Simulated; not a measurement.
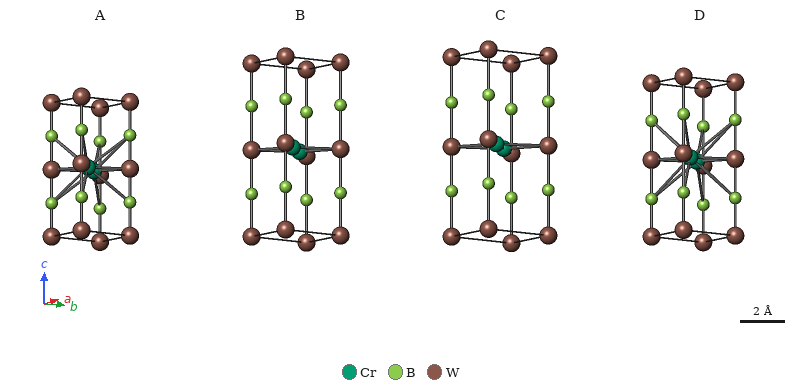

4 geometries from one relaxation of solid CrBW (a generated structure, set up in P6/mmm) (coarse preliminary run), in shuffled order. The picture is a ball-and-stick view of the cell of the calculation, seen from a free direction.

These are results of DFT PBE, scalar-relativistic, plane waves, PAW, not measurements. Set-up: plane-wave cutoff 420 eV; k-point mesh 6 × 6 × 4; occupations gaussian; smearing width 0.1 eV; collinear spin; cell and atoms relaxed; force threshold 0.04 eV/Å; at most 70 steps.

Put them in the order of the run, from the start to the converged end.

A, D, B, C. They are steps 0, 3, 6, 17, at +3513 meV per atom, +950 meV per atom, +277 meV per atom relative to the last. Over 15 accepted moves (17 points after the start) the energy falls by 3513 meV per atom. The largest force component goes from 2.7 to 0.00061 eV/Å. The pressure goes from 155.24 to 0.30 GPa. At 2 points the geometry stayed and the basis and grid were re-selected for the new cell (energy shift of 159 meV per atom at most each time). The largest moves relative to the cell, 0.032 Å, are those of B atoms. Cr and W stay in place. The volume changes by +104.5 %, with a = b 3.673 → 4.535 Å (+23.5 %), c 6.240 → 8.372 Å (+34.2 %). Near-neighbour distances that change, for instance: W–W 3.120 → 4.186 Å, B–Cr 2.634 → 3.334 Å, B–W 1.557 → 2.121 Å, B–W 1.563 → 2.065 Å. The space group stays P6/mmm (No. 191). The program noted that the starting moments weren't kept. The run may lie on a higher electronic state than the lowest, so the end point isn't shown to be the ground-state structure.

Cost: the PBE cell relaxation behind this (6 atoms in its input) took 5.9 min (wall time) on one thread of Intel Xeon Platinum 8488C (Sapphire Rapids), with a peak memory of 0.59 GiB. The command was `dft run input.yaml --threads 1 --pin off --max-ram 2560MiB --backend cpu --events-out ev --progress --plain --runs-dir out`. The host was shared, and the program was a development build.
